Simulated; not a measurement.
Single-point calculation, with input and output: In₃GaP₄

System: In₃GaP₄ (P-43m, 8 atoms in the cell).
Method: DFT, PBE, plane waves, PAW, Ueff = 4 eV on Ga f.

The structure was made by a generator, so it may or may not be a known phase.

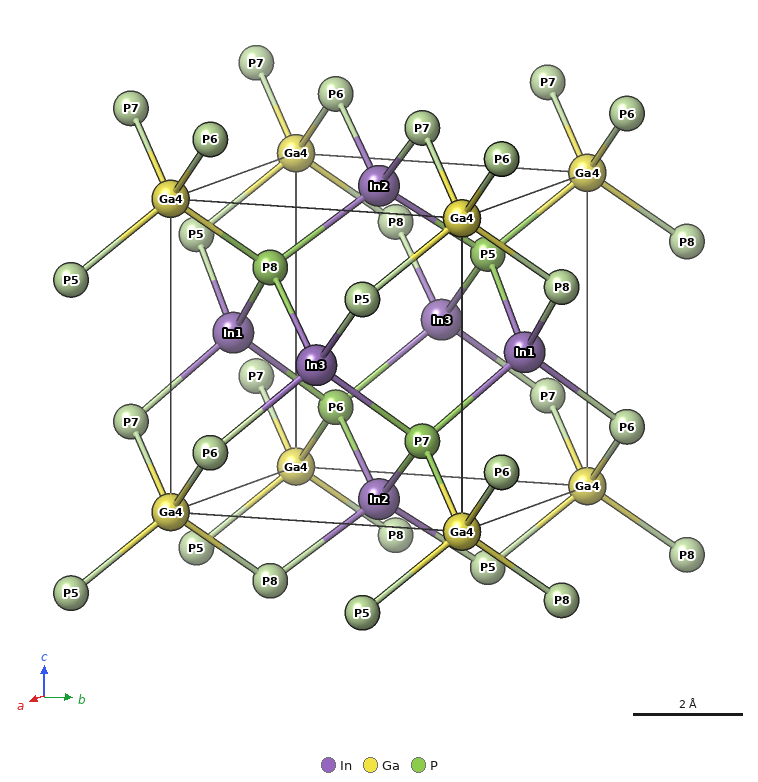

Figure 1. The structure as given in the input (ball-and-stick view of the cell of the calculation, seen slightly off an axis; neighbours outside the cell are drawn fainter; atoms are numbered from 1 in the order of the input). Near neighbours in the crystal (not all of them lie inside the picture): In has 4 P at 2.57 Å; Ga has 4 P at 2.42 Å; P has 1 Ga at 2.42 Å and 3 In at 2.57 Å.

### Input
```yaml
crystal:
  lattice:
    - [5.8461724619, 0.0, 0.0]
    - [0.0, 5.8461724619, 0.0]
    - [0.0, 0.0, 5.8461724619]
  atoms:
    - { symbol: In, position: [0.5, 0.0, 0.5] }
    - { symbol: In, position: [0.5, 0.5, 0.0] }
    - { symbol: In, position: [0.0, 0.5, 0.5] }
    - { symbol: Ga, position: [0.0, 0.0, 0.0] }
    - { symbol: P, position: [0.2390283983, 0.7609716017, 0.7609716017] }
    - { symbol: P, position: [0.2390283983, 0.2390283983, 0.2390283983] }
    - { symbol: P, position: [0.7609716017, 0.7609716017, 0.2390283983] }
    - { symbol: P, position: [0.7609716017, 0.2390283983, 0.7609716017] }
basis:
  ecutwfc: 420
kpoints:
  mp_grid: { grid: [6, 6, 6] }
hamiltonian:
  xc: pbe
  hubbard: { sites: [{ species: Ga, l: f, u_eff: 4.0 }] }
scf:
  occupations: { method: gaussian, width: 0.02 }
  max_iter: 80
output:
  forces: true
  eigenvalues: true
  stress: true
```

Run as:
```bash
dft run input.yaml --threads 1 --pin off --max-ram 2560MiB --backend cpu --events-out ev --progress --plain --runs-dir out
```

### The program's output
```
Error: inconsistent input (hamiltonian.hubbard.sites[].l, hamiltonian.hubbard.sites[].shell): the file of Ga doesn't list 4f, and it can't be added: PBE doesn't bind the shell 4f of the free atom, whose level lies at +1.02 eV. Type an atom or ion with it (hamiltonian.pseudopotentials.projection_atoms), take another file or name another shell
```

### Outcome

| quantity | value |
| --- | --- |
| outcome | refused by the program |
| space group (tolerance 0.01 Å) | P-43m (215) |
| hardware | 1 thread of Intel Xeon @ 2.70GHz, 189 GiB of memory available, shared host |

The input was spoiled on purpose: a U on a shell that isn't there (`hamiltonian.hubbard`). The program refused the input: “inconsistent input (hamiltonian.hubbard.sites[].l, hamiltonian.hubbard.sites[].shell): the file of Ga doesn't list 4f, and it can't be added: PBE doesn't bind the shell 4f of the free atom, whose level lies at +1.02 eV …”

The run behind this (8 atoms in its input) lasted 0.2 s of wall time on one thread of Intel Xeon at 2.7 GHz. The machine was shared with other jobs. The program was a development build.
